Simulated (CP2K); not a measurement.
**CH4AlBr (SMILES [CH3][AlH][Br]) at AM1**

What is the energy change on altering one bond length of CH4AlBr at AM1? 

The results are computed with CP2K 2026.2.

3 further runs of the same task are left out: 3 set aside as unsound or not needed.

### Step 1. The molecule

CH4AlBr: 7 atoms, total charge 0, spin state singlet. As SMILES, `[CH3][AlH][Br]`. The shape comes from GFN2-xTB, which is rough for such elements, and wasn't checked as a minimum.

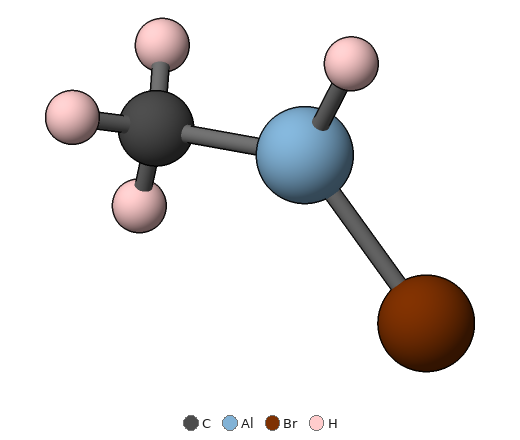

Viewed from a chosen angle; carbon dark grey, aluminium light blue, bromine brown, hydrogen pink.

### Step 2. Energy and gradient at AM1

File run.inp:

```
&GLOBAL
  PROJECT_NAME run
  RUN_TYPE ENERGY_FORCE
  PRINT_LEVEL MEDIUM
&END

&FORCE_EVAL
  METHOD QUICKSTEP
  &DFT
    CHARGE 0
    MULTIPLICITY 1
    &QS
      METHOD AM1
      EPS_DEFAULT 1.0E-10
      &SE
        &COULOMB
          CUTOFF [angstrom] 50
          RC_RANGE [angstrom] 0
        &END
        &EXCHANGE
          CUTOFF [angstrom] 50
          RC_RANGE [angstrom] 0
        &END
      &END
    &END
    &POISSON
      PERIODIC NONE
      POISSON_SOLVER ANALYTIC
    &END
    &SCF
      SCF_GUESS ATOMIC
      EPS_SCF 1.0E-07
      MAX_SCF 150
      ADDED_MOS 4
      &DIAGONALIZATION
        ALGORITHM STANDARD
      &END
      &MIXING
        METHOD DIRECT_P_MIXING
        ALPHA 0.4
      &END
    &END
    &PRINT
      &MOMENTS
        PERIODIC F
        REFERENCE COM
        MAX_MOMENT 1
      &END
      &MO ON
        ENERGIES T
        OCCUPATION_NUMBERS T
        NDIGITS 6
        &EACH
          QS_SCF 0
        &END
        ADD_LAST NUMERIC
      &END
      &HIRSHFELD OFF
      &END
    &END
  &END
  &SUBSYS
    &CELL
      ABC [angstrom] 19.8 19.6 19.2
      PERIODIC NONE
    &END
    &COORD
      UNIT bohr
      C     -1.4490042     0.9945062    -0.5689776
      Al     1.6579323    -0.8761337     0.3467647
      Br     1.9019149    -3.7320012     3.5042514
      H     -1.2139223     3.0465787    -0.4167413
      H     -3.0452936     0.4810298     0.6557161
      H     -2.0523560     0.6377070    -2.5172286
      H      4.2007478    -0.5516866    -1.0037847
    &END
    &TOPOLOGY
      &CENTER_COORDINATES
      &END
    &END
  &END
  &PRINT
    &FORCES ON
    &END
  &END
&END
```

Run with:

```console
$ OMP_NUM_THREADS=1 cp2k.psmp run.inp > run.out
```

The program printed:

```text
CP2K| version string:                                       CP2K version 2026.2
 CP2K| Input file name                                                   run.inp

 GLOBAL| Basis set file name                                           BASIS_SET
 GLOBAL| Potential file name                                           POTENTIAL
 GLOBAL| Coordinate file name                                      __STD_INPUT__
 GLOBAL| Method name                                                        CP2K
 GLOBAL| Project name                                                        run
 GLOBAL| Run type                                                   ENERGY_FORCE
 GLOBAL| FFT library                                                       FFTW3
 GLOBAL| Diagonalization library                                       ScaLAPACK
 GLOBAL| Global print level                                               MEDIUM
 GLOBAL| Total number of message passing processes                             1
 GLOBAL| Number of threads for this process                                    1
 GLOBAL| CPU model name                                                  UNKNOWN

 CELL| Volume [angstrom^3]:                                          7451.136000
 CELL| Vector a [angstrom]:      19.800     0.000     0.000   |a| =    19.800000
 CELL| Vector b [angstrom]:       0.000    19.600     0.000   |b| =    19.600000
 CELL| Vector c [angstrom]:       0.000     0.000    19.200   |c| =    19.200000
 CELL| Angle (b,c), alpha [degree]:                                    90.000000
 CELL| Angle (a,c), beta  [degree]:                                    90.000000
 CELL| Angle (a,b), gamma [degree]:                                    90.000000
 CELL| Numerically orthorhombic:                                             YES
 CELL| Periodicity                                                          NONE

 GENERATE|  Preliminary Number of Bonds generated:                             0
 GENERATE|  Achieved consistency in connectivity generation.

                                   2008 - 2015

 SEMIEMPIRICAL|                             Coulomb Integral cutoff/taper values
 SEMIEMPIRICAL| Cutoff [a.u.]                                             94.486
 SEMIEMPIRICAL| Taper  [a.u.]                                             94.486
 SEMIEMPIRICAL| Range  [a.u.]                                              0.000

 SEMIEMPIRICAL|                            Exchange Integral cutoff/taper values
 SEMIEMPIRICAL| Cutoff [a.u.]                                             94.486
 SEMIEMPIRICAL| Taper  [a.u.]                                             94.486
 SEMIEMPIRICAL| Range  [a.u.]                                              0.000

 ATOMIC KIND INFORMATION

  1. Atomic kind: C                                     Number of atoms:       1

     Orbital Basis Set                                             Carbon_STO-6G

       Number of orbital shell sets:                                           2
       Number of orbital shells:                                               2
       Number of primitive Cartesian functions:                               12
       Number of Cartesian basis functions:                                    4
       Number of spherical basis functions:                                    4
       Norm type:                                                              2

     AE Potential information for                                         Carbon
       Gaussian exponent of the core charge distribution:               3.373250
       Electronic configuration (s p d ...):                       2   2   0   0

  2. Atomic kind: Al                                    Number of atoms:       1

     Orbital Basis Set                                          Aluminium_STO-6G

       Number of orbital shell sets:                                           2
       Number of orbital shells:                                               2
       Number of primitive Cartesian functions:                               12
       Number of Cartesian basis functions:                                    4
       Number of spherical basis functions:                                    4
       Norm type:                                                              2

     AE Potential information for                                      Aluminium
       Gaussian exponent of the core charge distribution:               1.436369
       Electronic configuration (s p d ...):                       2   1   0   0

  3. Atomic kind: Br                                    Number of atoms:       1

     Orbital Basis Set                                            Bromine_STO-6G

       Number of orbital shell sets:                                           2
       Number of orbital shells:                                               2
       Number of primitive Cartesian functions:                               12
       Number of Cartesian basis functions:                                    4
       Number of spherical basis functions:                                    4
       Norm type:                                                              2

     AE Potential information for                                        Bromine
       Gaussian exponent of the core charge distribution:               1.538935
       Electronic configuration (s p d ...):                       2   5   0   0

  4. Atomic kind: H                                     Number of atoms:       4

     Orbital Basis Set                                           Hydrogen_STO-6G

       Number of orbital shell sets:                                           1
       Number of orbital shells:                                               1
       Number of primitive Cartesian functions:                                6
       Number of Cartesian basis functions:                                    1
       Number of spherical basis functions:                                    1
       Norm type:                                                              2

     AE Potential information for                                       Hydrogen
       Gaussian exponent of the core charge distribution:              12.500000
       Electronic configuration (s p d ...):                       1   0   0   0

 MOLECULE KIND INFORMATION

 All atoms are their own molecule, skipping detailed information

 TOTAL NUMBERS AND MAXIMUM NUMBERS

  Total number of            - Atomic kinds:                                   4
                             - Atoms:                                          7
                             - Shell sets:                                    10
                             - Shells:                                        10
                             - Primitive Cartesian functions:                 60
                             - Cartesian basis functions:                     16
                             - Spherical basis functions:                     16

  Maximum angular momentum of the orbital basis functions:                     1

 MODULE QUICKSTEP: ATOMIC COORDINATES IN ANGSTROM

   Atom Kind Element         X             Y             Z       Z(eff)     Mass
      1    1 C     6      8.827500     10.507625      9.037755   4.0000  12.0107
      2    2 Al   13     10.471620      9.517725      9.522345   3.0000  26.9815
      3    3 Br   35     10.600730      8.006465     11.193215   7.0000  79.9040
      4    4 H     1      8.951900     11.593535      9.118315   1.0000   1.0079
      5    4 H     1      7.982780     10.235905      9.685835   1.0000   1.0079
      6    4 H     1      8.508220     10.318815      8.006785   1.0000   1.0079
      7    4 H     1     11.817220      9.689415      8.807665   1.0000   1.0079

 SCF PARAMETERS         Density guess:                                    ATOMIC
                        --------------------------------------------------------
                        max_scf:                                             150
                        max_scf_history:                                       0
                        max_diis:                                              4
                        --------------------------------------------------------
                        eps_scf:                                        1.00E-07
                        eps_scf_history:                                0.00E+00
                        eps_diis:                                       1.00E-01
                        eps_eigval:                                     1.00E-05
                        --------------------------------------------------------
                        level_shift [a.u.]:                             0.000000
                        added MOs                                         4    0
                        --------------------------------------------------------
                        Mixing method:                           DIRECT_P_MIXING
                        --------------------------------------------------------
                        No outer SCF

 PW_GRID| Information for grid number                                          1
 PW_GRID| Cutoff [a.u.]                                                      1.0
 PW_GRID| spherical cutoff:                                                   NO
 PW_GRID|   Bounds   1             -9       8                Points:          18
 PW_GRID|   Bounds   2             -9       8                Points:          18
 PW_GRID|   Bounds   3             -9       8                Points:          18
 PW_GRID| Volume element (a.u.^3)   8.622         Volume (a.u.^3)     50282.7588
 PW_GRID| Grid span                                                    FULLSPACE

 POISSON| Solver                                                        ANALYTIC
 POISSON| Periodicity                                                       NONE

 Extrapolation method: initial_guess

 Number of electrons:                                                         18
 Number of occupied orbitals:                                                  9
 Number of molecular orbitals:                                                13

 Number of orbital functions:                                                 16
 Number of independent orbital functions:                                     16

 SCF WAVEFUNCTION OPTIMIZATION

  Step     Update method      Time    Convergence         Total energy    Change
  ------------------------------------------------------------------------------
     1 P_Mix/Diag. 0.40E+00    0.0     0.83760688       -18.1835221434 -1.82E+01
     2 P_Mix/Diag. 0.40E+00    0.0     0.50937878       -19.2860295070 -1.10E+00
     3 P_Mix/Diag. 0.40E+00    0.0     0.30764371       -20.1053285754 -8.19E-01
     4 P_Mix/Diag. 0.40E+00    0.0     0.18537297       -20.6574573813 -5.52E-01
     5 P_Mix/Diag. 0.40E+00    0.0     0.12101989       -21.0123555941 -3.55E-01
     6 P_Mix/Diag. 0.40E+00    0.0     0.08565643       -21.2347528569 -2.22E-01
     7 DIIS/Diag.  0.69E-02    0.0     0.10455236       -21.3721250093 -1.37E-01
     8 P_Mix/Diag. 0.40E+00    0.0     0.00168857       -21.5869587253 -2.15E-01
     9 DIIS/Diag.  0.10E-03    0.0     0.00145341       -21.5869609486 -2.22E-06
    10 DIIS/Diag.  0.18E-03    0.0     0.00056061       -21.5869658737 -4.93E-06
    11 DIIS/Diag.  0.30E-03    0.0     0.00068433       -21.5869648187  1.05E-06
    12 DIIS/Diag.  0.15E-03    0.0     0.00108966       -21.5869661493 -1.33E-06
    13 DIIS/Diag.  0.37E-03    0.0     0.00187064       -21.5869641244  2.02E-06
    14 DIIS/Diag.  0.38E-05    0.0     0.00001918       -21.5869665659 -2.44E-06
    15 DIIS/Diag.  0.81E-06    0.0     0.00000320       -21.5869665661 -2.38E-10
    16 DIIS/Diag.  0.38E-06    0.0     0.00000068       -21.5869665661 -1.05E-11
    17 DIIS/Diag.  0.29E-06    0.0     0.00000143       -21.5869665661 -1.60E-12
    18 DIIS/Diag.  0.76E-07    0.0     0.00000031       -21.5869665661 -1.84E-12
    19 DIIS/Diag.  0.73E-07    0.0     0.00000019       -21.5869665661 -6.04E-14
    20 DIIS/Diag.  0.28E-07    0.0     0.00000031       -21.5869665661 -3.91E-14
    21 DIIS/Diag.  0.67E-07    0.0     0.00000023       -21.5869665661  6.04E-14
    22 DIIS/Diag.  0.34E-07    0.0     0.00000004       -21.5869665661 -6.75E-14

  *** SCF run converged in    22 steps ***

  Core-core repulsion energy [eV]:                            629.17677254434841
  Core Hamiltonian energy [eV]:                              -936.42473514945834
  Two-electron integral energy [eV]:                         -560.32654184851481
  Electronic energy [eV]:                                   -1216.58800607371563

  Total energy [eV]:                                         -587.41123352936734

  Atomic reference energy [eV]:                               586.19101113500130
  Heat of formation [kcal/mol]:                               -28.13899912027977

 MO| EIGENVALUES AND OCCUPATION NUMBERS
 MO|
 MO|  Index      Eigenvalue [a.u.]        Eigenvalue [eV]             Occupation
 MO|      1              -1.128531             -30.708903               2.000000
 MO|      2              -1.056520             -28.749384               2.000000
 MO|      3              -0.551306             -15.001797               2.000000
 MO|      4              -0.508416             -13.834694               2.000000
 MO|      5              -0.500820             -13.628000               2.000000
 MO|      6              -0.442360             -12.037234               2.000000
 MO|      7              -0.430233             -11.707230               2.000000
 MO|      8              -0.414605             -11.281986               2.000000
 MO|      9              -0.383191             -10.427153               2.000000
 MO|     10              -0.052575              -1.430649               0.000000
 MO|     11              -0.013484              -0.366919               0.000000
 MO|     12               0.050355               1.370242               0.000000
 MO|     13               0.080792               2.198458               0.000000
 MO| Sum:                                                              18.000000
 MO| E(Fermi):           -0.383191 a.u.        -10.427153 eV
 MO| Band gap:            0.330615 a.u.          8.996504 eV

 POPULATION ANALYSIS

  # Atom   Element   Kind        Atomic population                    Net charge
       1      C         1                 4.341549                     -0.341549
       2      Al        2                 2.686138                      0.313862
       3      Br        3                 7.173757                     -0.173757
       4      H         4                 0.914473                      0.085527
       5      H         4                 0.922997                      0.077003
       6      H         4                 0.914326                      0.085674
       7      H         4                 1.046761                     -0.046761
 # Total charge                          18.000000                      0.000000

 SE_DIPOLE| Dipole type                                             non-periodic
 SE_DIPOLE| Moment [a.u.]           0.23714965      -0.51064467       0.49081225
 SE_DIPOLE| Moment [Debye]          0.60277423      -1.29792917       1.24752019
 SE_DIPOLE| Derivative [a.u.]       0.00000000       0.00000000       0.00000000

 ENERGY| Total FORCE_EVAL ( QS ) energy [hartree]            -21.586966566121063

 FORCES| Atomic forces [hartree/bohr]
 FORCES|   Atom     x               y               z               |f|
 FORCES|      1  3.09199207E-02 -2.37270762E-02  1.52420982E-02   4.18489809E-02
 FORCES|      2 -1.62348486E-02  2.86014059E-02 -2.60535389E-02   4.19570926E-02
 FORCES|      3 -3.55178045E-03  6.52502655E-04  6.02251516E-04   3.66109423E-03
 FORCES|      4  1.04341927E-02  9.96203609E-03  3.97815002E-03   1.49646323E-02
 FORCES|      5 -2.97549474E-03 -6.39863972E-03  8.54800698E-03   1.10844297E-02
 FORCES|      6  4.17127598E-03 -8.24503678E-03 -1.20116269E-02   1.51545160E-02
 FORCES|      7 -2.27632657E-02 -8.45191928E-04  9.69465911E-03   2.47561513E-02
 FORCES| Sum    -1.04083409E-17  1.92554306E-16 -1.94289029E-16
 FORCES| Total atomic force                                       2.73740244E-16

 MEMORY| Estimated peak process memory [MiB]                                 138

 -------------------------------------------------------------------------------
 ----                             MULTIGRID INFO                            ----
 -------------------------------------------------------------------------------
 total grid count     :          1806              cutoff [a.u.]            1.00

 -------------------------------------------------------------------------------
 -                                                                             -
 -                                T I M I N G                                  -
 -                                                                             -
 -------------------------------------------------------------------------------
 SUBROUTINE                       CALLS  ASD         SELF TIME        TOTAL TIME
                                MAXIMUM       AVERAGE  MAXIMUM  AVERAGE  MAXIMUM
 CP2K                                 1  1.0    0.004    0.004    0.054    0.054
 qs_forces                            1  2.0    0.000    0.000    0.042    0.042
 qs_energies                          1  3.0    0.000    0.000    0.041    0.041
 scf_env_do_scf                       1  4.0    0.000    0.000    0.039    0.039
 scf_env_do_scf_inner_loop           22  5.0    0.001    0.001    0.039    0.039
 qs_scf_new_mos                      22  6.0    0.000    0.000    0.027    0.027
 calculate_dm_sparse                 22  7.0    0.000    0.000    0.017    0.017
 cp_dbcsr_plus_fm_fm_t               22  8.0    0.000    0.000    0.017    0.017
 dbcsr_multiply_generic              22  9.0    0.001    0.001    0.013    0.013
 rebuild_ks_matrix                   23  6.9    0.000    0.000    0.008    0.008
 build_se_fock_matrix                23  7.9    0.000    0.000    0.008    0.008
 qs_ks_update_qs_env                 22  6.0    0.000    0.000    0.008    0.008
 make_m2s                            44 10.0    0.000    0.000    0.007    0.007
 build_fock_matrix_coulomb           23  8.9    0.001    0.001    0.006    0.006
 qs_init_subsys                       1  2.0    0.001    0.001    0.006    0.006
 -------------------------------------------------------------------------------

 -------------------------------------------------------------------------------
```

It took 0.44 s on 1 thread of Arm Neoverse N1, shared host; peak memory 0.13 GiB.

[end of part 1 of 2]
